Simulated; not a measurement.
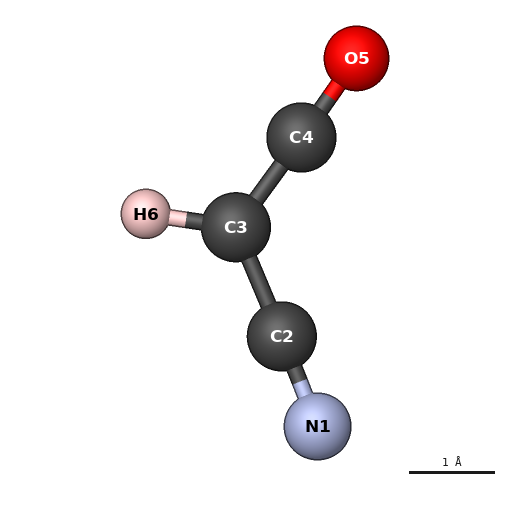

Source: calculation with the program.

The view is orthographic, and the bar gives the scale. State: charge +1, doublet. Geometry: the geometry of the neutral molecule.

Reconstruct the coordinates (Å) as seen: x to the right, y up, z towards the viewer, origin at the mean of the atomic positions.

```xyz
6
C3HNO
N    0.53  -2.30   0.09
C    0.10  -1.23   0.05
C   -0.44   0.07   0.00
C    0.34   1.14  -0.05
O    0.99   2.08  -0.08
H   -1.51   0.23  -0.01
```

Cost: the PBE-D4/def2-TZVPP run behind this (6 atoms in its input) needed 1.7 s of wall time on 4 threads of Arm Neoverse V1. The host was shared, and the program was a development build.
